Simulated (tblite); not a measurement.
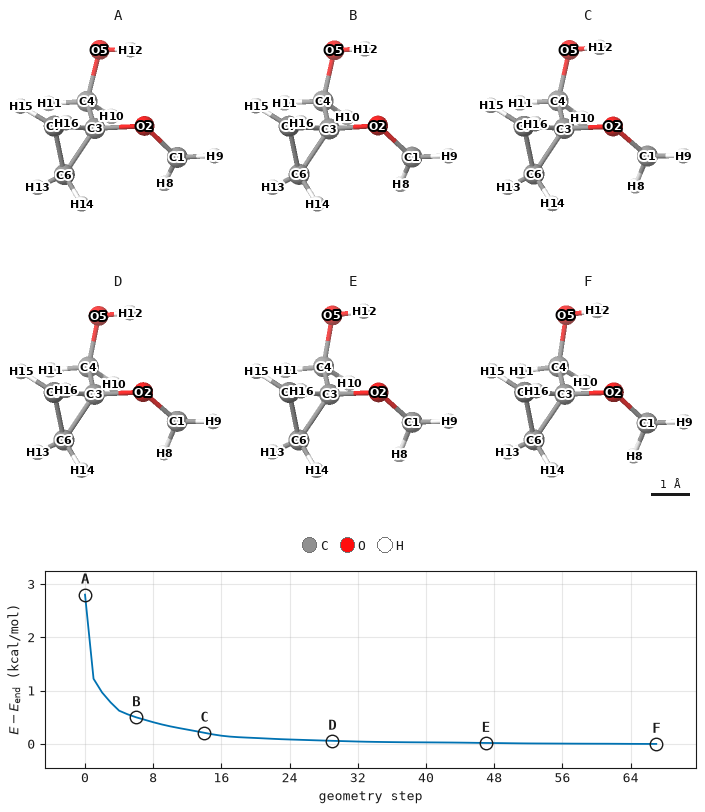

Frames of a relaxation of C₅H₉O₂ (multiplicity 2), marked on the history of the run. The picture is a ball-and-stick view, seen from a free direction.

All numbers below come from GFN2-xTB geometry optimisation, gas phase in tblite. 

Q: What happens along the run?

A: The energy falls by 2.80 kcal/mol in 67 geometry steps. H8 moves most after the best rigid fit: 0.23 Å. Largest moves by element: H 0.23 Å, O 0.10 Å, C 0.08 Å. Near-neighbour distances that change, for instance: C4–O5 1.436 → 1.404 Å, C3–C4 1.496 → 1.522 Å, C3–C6 1.522 → 1.502 Å, C1–O2 1.350 → 1.366 Å. Among the angles between lasting bonds that change: H8–C1–H9 126.1° → 121.7°, O2–C3–C4 115.7° → 112.2°, O5–C4–H10 107.4° → 110.6°. From step 0 to 6: O2 moves most (0.05 Å), energy −2.30 kcal/mol. From step 6 to 14: C1 moves most (0.06 Å), energy −0.29 kcal/mol. From step 14 to 29: H8 moves most (0.06 Å), energy −0.15 kcal/mol. From step 29 to 47: H8 moves most (0.07 Å), energy −0.04 kcal/mol. From step 47 to 67: H12 moves most (0.06 Å), energy −0.02 kcal/mol.

The GFN2-xTB geometry optimisation behind this (16 atoms in its input) took 0.34 s on one thread of Arm Neoverse V1, with a peak memory of 0.17 GiB. The host was shared with other jobs.
